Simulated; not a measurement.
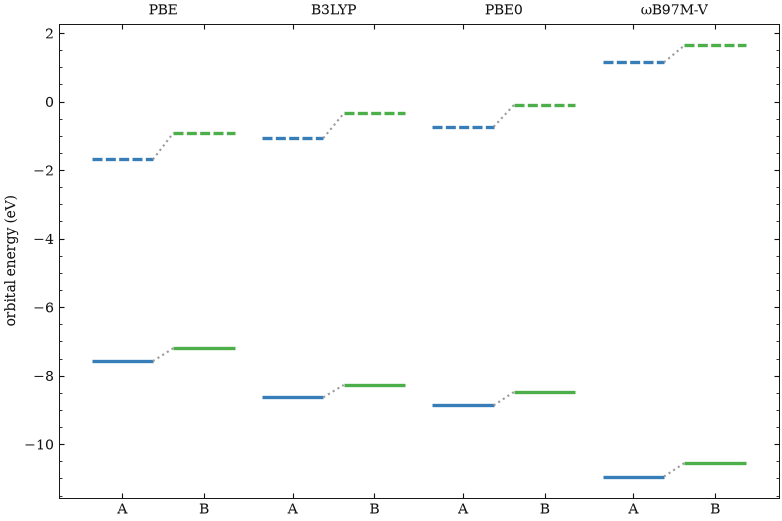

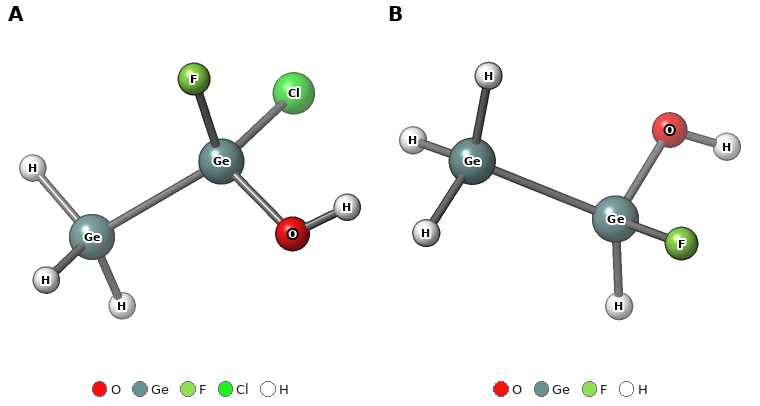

One change: A, Ge₂H₄OClF (SMILES [OH][Ge@@]([F])([Cl])[GeH3]), becomes B, Ge₂H₅OF (SMILES [OH][Ge@@H]([F])[GeH3]). Cl on Ge is replaced by H. HOMO (solid) and LUMO (dashed) computed in def2-TZVPP at PBE0-D4/def2-TZVP geometries, both minima by their frequencies, gas phase. Empty levels above zero depend strongly on the basis.

> What does the change do to HOMO and LUMO?

PBE: the HOMO rises by 0.38 eV, the LUMO rises by 0.77 eV, and the separation goes from 5.89 to 6.28 eV. B3LYP: the HOMO rises by 0.36 eV, the LUMO rises by 0.72 eV, and the separation goes from 7.57 to 7.93 eV. PBE0: the HOMO rises by 0.40 eV, the LUMO rises by 0.64 eV, and the separation goes from 8.13 to 8.38 eV. ωB97M-V: the HOMO rises by 0.40 eV, the LUMO rises by 0.49 eV, and the separation goes from 12.09 to 12.19 eV.

> Do the functionals agree on the effect?

They agree on the direction for both levels; the HOMO shift lies between 0.36 and 0.40 eV and the LUMO shift between 0.49 and 0.77 eV, while the separations themselves differ by up to 6.2 eV between functionals.
